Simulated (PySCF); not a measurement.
C5H6ClN, SMILES `C=C(CCl)CC#N`.

Computed with PySCF, PBE0/def2-SVP, geometry: GFN2-xTB. No frequency check shows the geometry to be a minimum. GFN2-xTB bond lengths at metals and heavier atoms can be off by up to 0.1 Å and shapes distorted, which carries into these values. Without diffuse functions Rydberg states are missing, so the states' numbers hold for this basis only.

Geometry (Å), atoms numbered from 1:

```
C1      -0.0942    2.1902    0.0895
C2      -0.0997    0.8686    0.0261
C3       0.8086    0.0197    0.8537
Cl4      2.0354   -0.7635   -0.2075
C5      -1.0217    0.1037   -0.8929
C6      -2.0154   -0.5966   -0.1159
N7      -2.7901   -1.1441    0.5211
H8      -0.7556    2.7927   -0.5093
H9       0.5715    2.7220    0.7470
H10      1.3577    0.6075    1.5871
H11      0.2660   -0.7903    1.3432
H12     -1.5283    0.7769   -1.5877
H13     -0.4478   -0.6343   -1.4622
```

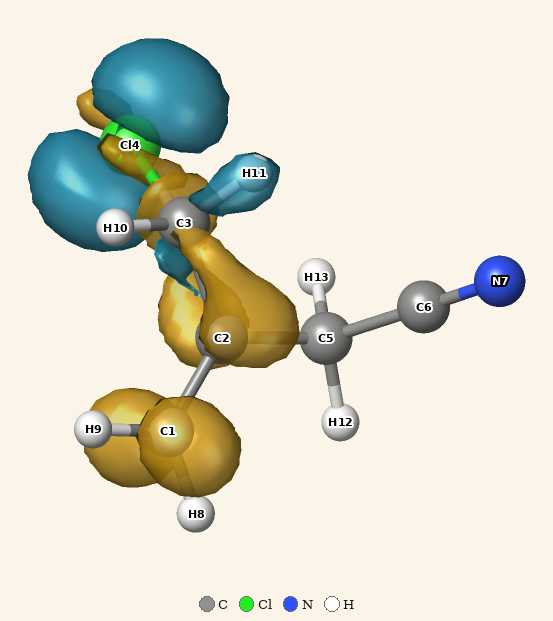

Unrelaxed difference density of S₁ less the ground state (full linear response singlet states), ±0.05 e/Å³; yellow: gain, teal: loss.

How does the charge move on excitation?

Answer. 0.79 e is displaced in all, of which about 0.6 e passes between atoms: Cl4 (0.62 e) loses electrons and C1 (0.27 e) and C2 (0.18 e) gain them. The state: 6.44 eV (192 nm), f = 0.008, charge transfer, whose energy this functional puts too low; the leading pair carries 100 %; hole on Cl4 (80 %) and C3 (8 %), electron on C1 (29 %), C2 (21 %) and Cl4 (18 %); their centroids lie 2.0 Å apart; S₂ lies within 0.1 eV of it.

Run time: the PySCF run behind this (13 atoms in its input) took 7.5 min of wall time on one thread of Intel Xeon. The host was shared with other jobs.
